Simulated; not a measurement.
# A two-dimensional sheet of ZnSe of the honeycomb type: a line through an energy map

One line of a two-coordinate grid on a two-dimensional sheet of ZnSe of the honeycomb type (2 atoms in the cell): buckling: height of Zn1 above Se2 is varied, at lattice constant a of the sheet (both vectors scaled alike) = 3.811 Å.

Method: DFT PBE+D3(BJ), scalar-relativistic, plane waves, PAW.

29 further runs of the same task are left out: 29 set aside as unsound or not needed.

### Step 1. The structure to begin with

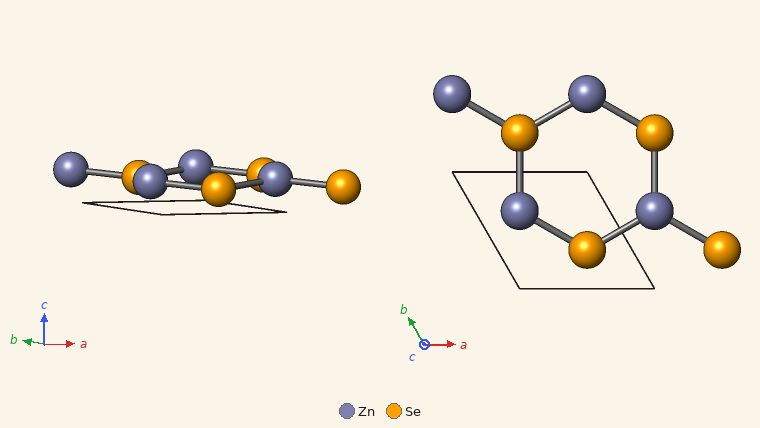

Start, viewed from the side (left, normal up) and from above (right); zinc blue, selenium orange; 2×2 surface cells, with atoms on the cell's edges repeated; the outline under the slab is one cell, and the vacuum is left out.

Structure file:

```cif
data_structure
_symmetry_space_group_name_H-M 'P3m1'
_symmetry_Int_Tables_number 156
_cell_length_a 3.8110
_cell_length_b 3.8110
_cell_length_c 28.0000
_cell_angle_alpha 90.000
_cell_angle_beta 90.000
_cell_angle_gamma 120.000
_cell_volume 352.18
loop_
_atom_site_label
_atom_site_type_symbol
_atom_site_symmetry_multiplicity
_atom_site_Wyckoff_symbol
_atom_site_fract_x
_atom_site_fract_y
_atom_site_fract_z
_atom_site_occupancy
Zn1 Zn 1 b 0.33333 0.66667 0.50255 1
Se1 Se 1 c 0.66667 0.33333 0.49745 1
```

This is the geometry of the first run shown, built on a cell relaxed beforehand with the same method.

### Step 2. Plan of the line

Atoms count from 1 in the order of the input.

The lattice constant and the buckling of a sheet are varied, nothing relaxed.

The axes are (1) lattice constant a of the sheet (both vectors scaled alike): 8 values from 3.811 to 4.268 Å; (2) buckling: height of Zn1 above Se2: 8 values from 0.000 to 1.000 Å.

Nothing else is relaxed. Points are written as (first, second).

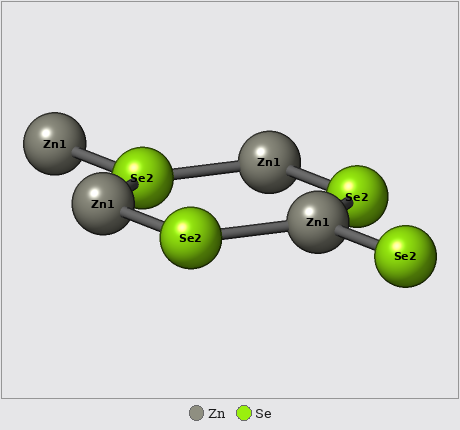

The geometry at (3.811 Å, 0.143 Å).

### Step 3. Grid point (3.811 Å, 0.143 Å)

The sheet is isolated along c: the input cuts the Coulomb interaction between periodic copies.

File input.yaml:

```yaml
crystal:
  lattice:
    - [3.811, 0.0, 0.0]
    - [-1.9055, 3.3004228138, 0.0]
    - [0.0, 0.0, 28.0]
  atoms:
    - { symbol: Zn, position: [0.3333333333, 0.6666666667, 0.5025535714] }
    - { symbol: Se, position: [0.6666666667, 0.3333333333, 0.4974464286] }
  periodic: [true, true, false]
basis:
  ecutwfc: 420
kpoints:
  mp_grid: { grid: [9, 9, 1] }
hamiltonian:
  xc: pbe
  dispersion: d3bj
scf:
  occupations: { method: gaussian, width: 0.02 }
output:
  forces: true
  stress: true
  eigenvalues: true
  write_density: true
  write_potential: true
  elf: true
  volumetric_format: npy
```

The run is started by

```console
dft run input.yaml --threads 1 --pin off --max-ram 3072MiB --backend cpu --events-out ev --progress --plain --runs-dir out
```

Log (excerpt; [...] marks lines left out):

```text
Warning: RAYON_NUM_THREADS=1 ignored (pool sized by the plan → 1); use --threads N
[...]
Pseudopotentials: kind: paw
Pseudopotential: Zn, paw, valence charge 12, recommended cutoff 420 eV (normal), Zn.paw
Pseudopotential: Se, paw, valence charge 16, recommended cutoff 420 eV (normal), Se.paw
Functional definition: PBE
[...]
Crystal: 2 atoms, lattice volume = 352.182 Å³
Basis set: ecut = 420 eV, 6921 PW (Γ), exchange–correlation on 54×54×384 points (8 copies of the dense FFT grid, shifted against one another)
Bands: 18, of which v1, the nominal top of the filled ones, is band 14 counted from 1 (13 counted from 0)
Symmetry: 6 space group operations
Space group: P3m1 (ITA 156), of the structure as read, at distance tolerance 7.1e-5 Å
k-points: 12 of 81 (time reversal used)
[...]
SCF iter   1: F=—  HF=-8788.940465 eV  |F-HF|=—  |Δ(HF+E_count)|=         —  Δρ=7.39e-4  dr2=3.83e-3  ethr=1.77e-3  ⟨swp⟩=10.8  Hψ=1634  notcnv=0
[...]
SCF iter   7: F=-8788.943892 eV  HF=-8788.943892 eV  |F-HF|=5.70e-8  |Δ(HF+E_count)|=   2.63e-6  Δρ=4.29e-6  dr2=6.01e-8  ethr=3.57e-10  ⟨swp⟩=15.2  Hψ=2268  notcnv=0
[...]
WARN: The output density's exchange-correlation potential varies sharply where the density is thin. Do not read a vacuum level from v_tot or v_xc, or from such a field of the output density. On a cell that repeats whose density bears no net charge and no dipole along the vacuum's axis use [...]
SCF converged after 7 iterations
Free energy (F): -8788.943892 eV
[...]
E sigma→0 (E₀):  -8788.943892 eV
Fermi energy:    -4.176815 eV
[...]
--- Forces (eV/Å), atoms counted from 1 ---
  atom   1  Zn     0.00000000    -0.00000000     0.25226750
  atom   2  Se     0.00000000     0.00000000    -0.25223421
[...]
--- 2D stress c σ (N/m, compression-positive) ---
        7.737280      -0.000000       0.000000
        0.000000       7.737280       0.000000
        0.000000       0.000000       0.000000
  P = ½ c Tr σ = 7.7373 N/m
--- Band table (eV; the first three rows and the last of 12) ---
  k-point 0: bands = ["-52.1399", "-52.1399", "-52.0466", "-52.0466", "-52.0279", "-18.8632", "-12.6618", "-12.6618", "-11.8963", "-11.8963", "-11.7566", "-7.8618", "-5.4640", "-5.4640", "-2.8897", "-0.7024 (-0.7030°)", "-0.2402", "0.2637"]
[...]
  ° read free of the cell's end (the report's vacuum.weakly_bound_levels)
```

It took 12 s on 1 thread of Arm Neoverse V1, shared host; peak memory 0.47 GiB.

From the log: gap on the mesh 2.57 eV; ionisation potential 5.31 eV (top face), 5.62 eV (bottom face); electron affinity 2.73 eV (top face), 3.05 eV (bottom face).

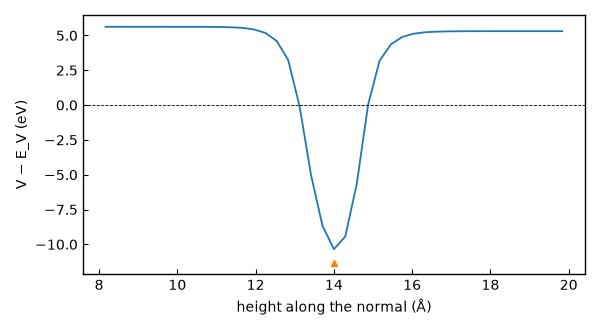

Plane-averaged electrostatic potential energy of an electron across the slab, counted from the valence-band top; triangles mark the atomic planes. The flat parts are the vacuum levels.

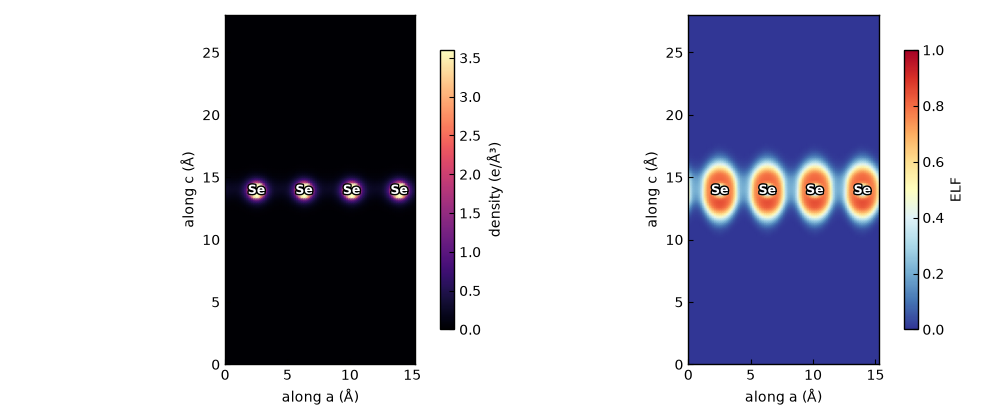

Density (left) and ELF (right) in a lattice plane of the grid's cell (edges 3.81 and 28.00 Å, at 0.333 of the third edge), which holds Se. Only atoms in the plane are labelled; the density scale stops at 3.60 e/Å³. Both are smooth fields of the valence electrons: close to the nuclei they are not physical.

Maxima of ELF outside the ion cores: 0.85 beside Se, off the lines to its neighbours, 0.9 Å from Se; 0.81 on the Se–Zn line, 0.8 Å from Se.

### Step 4. The run at (3.811 Å, 0.286 Å)

File input.yaml:

```yaml
crystal:
  lattice:
    - [3.811, 0.0, 0.0]
    - [-1.9055, 3.3004228138, 0.0]
    - [0.0, 0.0, 28.0]
  atoms:
    - { symbol: Zn, position: [0.3333333333, 0.6666666667, 0.5051071429] }
    - { symbol: Se, position: [0.6666666667, 0.3333333333, 0.4948928571] }
  periodic: [true, true, false]
basis:
  ecutwfc: 420
kpoints:
  mp_grid: { grid: [9, 9, 1] }
hamiltonian:
  xc: pbe
  dispersion: d3bj
scf:
  occupations: { method: gaussian, width: 0.02 }
output:
  forces: true
  stress: true
  eigenvalues: true
```

The run is started by

```console
dft run input.yaml --threads 1 --pin off --max-ram 3072MiB --backend cpu --events-out ev --progress --plain --runs-dir out
```

Log:

```text
Warning: RAYON_NUM_THREADS=1 ignored (pool sized by the plan → 1); use --threads N
Engine: dft, aarch64-unknown-linux-gnu
Pseudopotentials: kind: paw
Pseudopotential: Zn, paw, valence charge 12, recommended cutoff 420 eV (normal), Zn.paw
Pseudopotential: Se, paw, valence charge 16, recommended cutoff 420 eV (normal), Se.paw
Functional definition: PBE
  parameter kappa = 0.804
  parameter beta = 0.06672455060314922
  exchange = pbe_x(kappa = kappa, mu = beta*pi^2/3)
  correlation = pbe_c(beta = beta)
Crystal: 2 atoms, lattice volume = 352.182 Å³
Basis set: ecut = 420 eV, 6921 PW (Γ), exchange–correlation on 54×54×384 points (8 copies of the dense FFT grid, shifted against one another)
Bands: 18, of which v1, the nominal top of the filled ones, is band 14 counted from 1 (13 counted from 0)
Symmetry: 6 space group operations
Space group: P3m1 (ITA 156), of the structure as read, at distance tolerance 7.1e-5 Å
k-points: 12 of 81 (time reversal used)
Non-local potential: Zn, projectors of the file, l = 0: 2, l = 1: 2, l = 2: 3, l = 3: 1
Non-local potential: Se, projectors of the file, l = 0: 2, l = 1: 2, l = 2: 3, l = 3: 1
PAW form: soft (Blöchl's): semilocal exchange-correlation on the pseudo side does not see the compensation charge
PAW one-centre angular grid: Zn, 590 points (default); XC on 64 Gauss nodes
PAW one-centre angular grid: Se, 590 points (default); XC on 64 Gauss nodes
Initial density: superposition of atomic densities (neutral atoms: chi_scale 0, normalization atom), corrected by the library's trained network
Initial wavefunctions: pseudopotential atomic-orbital guess
Functional: x = pbe(κ = 0.804, μ = 0.2195149727645171), c = pbe(β = 0.06672455060314922)
SCF iter   1: F=—  HF=-8788.990052 eV  |F-HF|=—  |Δ(HF+E_count)|=         —  Δρ=7.49e-4  dr2=5.42e-3  ethr=1.77e-3  ⟨swp⟩=10.8  Hψ=1622  notcnv=0
preconditioner: auto → none  [insulator: Δε(μ)=2.527 eV  Ē_g=11.433 eV  σ=0.020 eV  W_gap=1.00  n_scr=14 (ndim 8)  ℏωp=8.4 eV  f_vac=0.839  D(μ)=0.00/eV (n_scr^D=0)  ε∞_Penn≈1.5]
SCF iter   2: F=—  HF=-8788.992428 eV  |F-HF|=—  |Δ(HF+E_count)|=   2.38e-3  Δρ=5.42e-4  dr2=3.16e-3  ethr=1.94e-5  ⟨swp⟩=4.3  Hψ=649  notcnv=0
SCF iter   3: F=—  HF=-8788.992221 eV  |F-HF|=—  |Δ(HF+E_count)|=   2.06e-4  Δρ=2.18e-4  dr2=5.17e-4  ethr=1.13e-5  ⟨swp⟩=2.9  Hψ=375  notcnv=0
SCF iter   4: F=—  HF=-8788.992724 eV  |F-HF|=—  |Δ(HF+E_count)|=   5.03e-4  Δρ=1.05e-4  dr2=3.46e-5  ethr=1.85e-6  ⟨swp⟩=3.9  Hψ=449  notcnv=0
SCF iter   5: F=—  HF=-8788.992767 eV  |F-HF|=—  |Δ(HF+E_count)|=   4.29e-5  Δρ=3.75e-5  dr2=6.57e-6  ethr=1.24e-7  ⟨swp⟩=2.5  Hψ=393  notcnv=0
SCF iter   6: F=—  HF=-8788.992785 eV  |F-HF|=—  |Δ(HF+E_count)|=   1.74e-5  Δρ=2.48e-5  dr2=1.55e-6  ethr=2.35e-8  ⟨swp⟩=3.7  Hψ=541  notcnv=0
SCF iter   7: F=-8788.992789 eV  HF=-8788.992789 eV  |F-HF|=1.01e-7  |Δ(HF+E_count)|=   3.97e-6  Δρ=4.83e-6  dr2=4.69e-8  ethr=3.57e-10  ⟨swp⟩=10.3  Hψ=1453  notcnv=0
SCF 1 converged in 7 iterations: F = -8788.992789 eV  dr2 = 4.69e-8
SCF converged after 7 iterations
Free energy (F): -8788.992789 eV
Harris-Foulkes:  -8788.992789 eV  (|F-HF|=1.01e-7)
Internal energy: -8788.992789 eV  (E = F + TS)
E sigma→0 (E₀):  -8788.992789 eV
Fermi energy:    -4.114502 eV
--- Per-component energies (eV) ---
  E_band       = -722.659903
  E_kinetic    = 253.279731
  E_local      = -40266.955668  (includes V_loc(G=0)·N_el)
  E_nonlocal   = 16.127282
  E_hartree    = 19799.962275
  E_xc         = -243.231819
  E_vxc        = -152.435772  (∫ρ·V_xc dr)
  E_paw        = -3736.314884  (= ΣΔE_a)
  E_vpaw       = -172.591397  (= ΣTr[D̂ρ^β])
  E_aug_tail   = -0.000934  (compensation charges beyond the density's cutoff)
  E_ewald      = 15388.457501
  E_disp       = -0.316274  (pairwise vdW)
  E_smearing   = -0.000000  (= −TS)
  E_closure    = -0.000000  (closes the sum)
  Σ components = -8788.992789   (vs F -8788.992789, Δ=0.00e0)
--- Forces (eV/Å), atoms counted from 1 ---
  atom   1  Zn     0.00000000    -0.00000000     0.40862732
  atom   2  Se    -0.00000000     0.00000000    -0.40863822
  max |Σ_I F_I| component: 1.09e-5 eV/Å
--- 2D stress c σ (N/m, compression-positive) ---
        7.080299       0.000000       0.000000
       -0.000000       7.080299       0.000000
        0.000000       0.000000       0.000000
  P = ½ c Tr σ = 7.0803 N/m
--- Band table (eV; the first three rows and the last of 12) ---
  k-point 0: bands = ["-52.0723", "-52.0723", "-51.9895", "-51.9895", "-51.9725", "-18.7451", "-12.5238", "-12.5238", "-11.8128", "-11.8128", "-11.7162", "-7.8334", "-5.3808", "-5.3808", "-2.8483", "-0.8690 (-0.8695°)", "-0.1149", "0.1270"]
  k-point 1: bands = ["-52.0724", "-52.0723", "-51.9896", "-51.9895", "-51.9724", "-18.6582", "-12.5265", "-12.4853", "-11.8422", "-11.8147", "-11.7013", "-7.6952", "-6.3615", "-5.6561", "-2.1409 (-2.1409°)", "-0.6226 (-0.6233°)", "0.0564", "0.2707"]
  k-point 2: bands = ["-52.0725", "-52.0721", "-51.9896", "-51.9896", "-51.9723", "-18.4243", "-12.5131", "-12.3824", "-11.9003", "-11.8194", "-11.6766", "-8.0119", "-7.2331", "-6.2601", "-1.5121 (-1.5121°)", "-0.4251 (-0.4252°)", "0.3884", "0.6151"]
  k-point 11: bands = ["-52.0723", "-52.0723", "-51.9897", "-51.9897", "-51.9719", "-17.7676", "-12.2104", "-12.0788", "-11.9707", "-11.8838", "-11.4169", "-10.2136", "-9.1296", "-5.9072", "-1.5238", "1.3044", "1.9583", "2.8444"]
  ° read free of the cell's end (the report's vacuum.weakly_bound_levels)
```

Wall time 8.8 s (1 thread of Arm Neoverse V1, shared host); peak memory 0.45 GiB.

Read from this run: gap on the mesh 2.53 eV; ionisation potential 5.07 eV (top face), 5.69 eV (bottom face); electron affinity 2.54 eV (top face), 3.16 eV (bottom face).

(Continued in part 2 of 2.)
